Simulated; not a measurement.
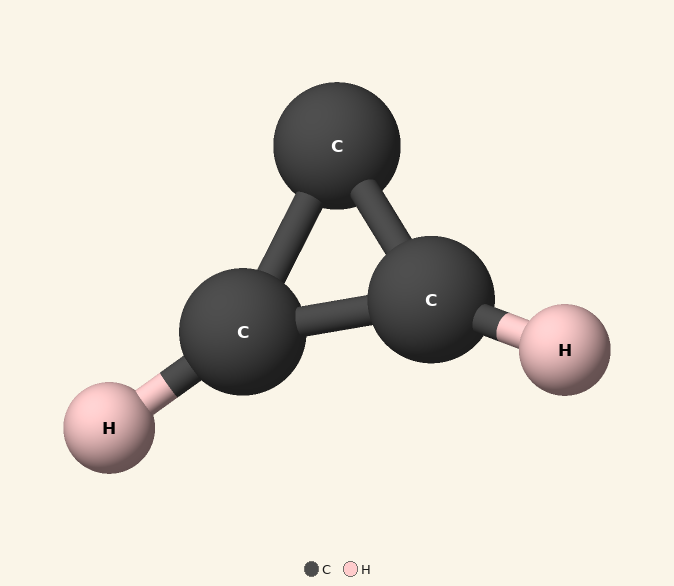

Computed geometry: PBE0-D4/def2-TZVP optimisation. No frequency run is at hand to confirm it as a minimum. Level of theory: RKS PBE0-D4/def2-TZVPP.

Predict the main results.

The species is C3H2.
- HOMO energy (Kohn–Sham orbital): −6.75 eV
- LUMO energy (Kohn–Sham orbital): −0.95 eV
- HOMO–LUMO gap: 5.79 eV

Run time: the PBE0-D4/def2-TZVPP run behind this (5 atoms in its input) took 0.95 s of wall time on 2 threads of Arm Neoverse V1. The host was shared with other jobs. The program was a development build.
